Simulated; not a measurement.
# Gate voltage at the highest density: 1T-SiSe2 bilayer, AA

A layer charged from two gates alike needs a voltage that grows with the carrier density; the slope is e over the total capacitance.

Set-up. Plane waves with PAW datasets (the program's set soft_2), LDA; isolated slab, charged sheets 5 Å from the outer atoms behind model barriers, atoms held, Fermi-Dirac smearing of 0.05 eV. The voltage is that of the gates (their mean) against the layer's Fermi level, from the uncharged case, which has a gap of 0.30 eV.

```
  run  added electrons (10¹³ per cm²)  gate voltage (V)
run 1                            1.00              0.45
run 2                            3.00              1.23
run 3                           10.00                 ?
```

**Question.** What value belongs in the row marked “?”, and how far can the other rows tell?

Two rows fix a line: slope = (1.23 − 0.45) / (3.00 − 1.00) = 0.3900, intercept 0.0600. The capacitance is 1.602/0.3900 = 4.11 µF/cm², against 3.54 µF/cm² for plates 5 Å apart in vacuum on both sides; it is the larger, as where the added charge has its centre outside the outer atoms (not examined here). The line misses the origin, so the series is curved at low densities. At 10.00 it gives 0.3900 × 10.00 + 0.0600 = 3.96 V, beyond the rows fitted. Rounding of the rows alone allows about ±0.040 V there; two rows can't show whether the line holds.

The run itself gives 3.77 V: a miss of −0.19 V, or 5.0 % of the value. The capacitance rises towards the highest density.

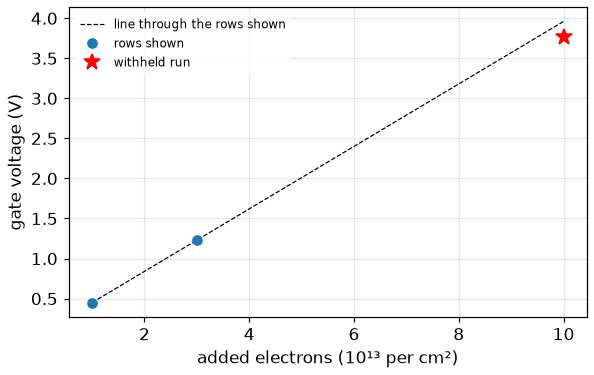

The fit and the withheld run.

Caveats: The gates are model sheets, not atoms, and low densities sample few k-points.

Measured cost of this study's runs, whether or not they are used above (LDA, SiSe2, 6 atoms, cutoff 420 eV), all on 4 threads of Arm Neoverse V1, shared host:

| run | charge | k-mesh | wall time |
| --- | --- | --- | --- |
| cell relaxation | 0 | 12×12×1 | 75 s |
| SCF, bands and DOS | 0 | 36×36×1 | 2.1 min |
| SCF | -0.010262 | 36×36×1 | 2 min |
| SCF | +0.010262 | 36×36×1 | 2.1 min |
| SCF | -0.030786 | 36×36×1 | 2 min |
| SCF | +0.030786 | 36×36×1 | 2.1 min |
| SCF, bands and DOS | -0.10262 | 36×36×1 | 2.1 min |
| SCF, bands and DOS | +0.10262 | 36×36×1 | 2.3 min |
| relaxation of atoms | +0.10262 | 18×18×1 | 89 s |
| relaxation of atoms | -0.10262 | 18×18×1 | 69 s |

[Logs are printed without paths, hosts, clocks, repeated set-up lines and the standing remarks that a program may print on its own settings, such as how far it seeks lower states.]
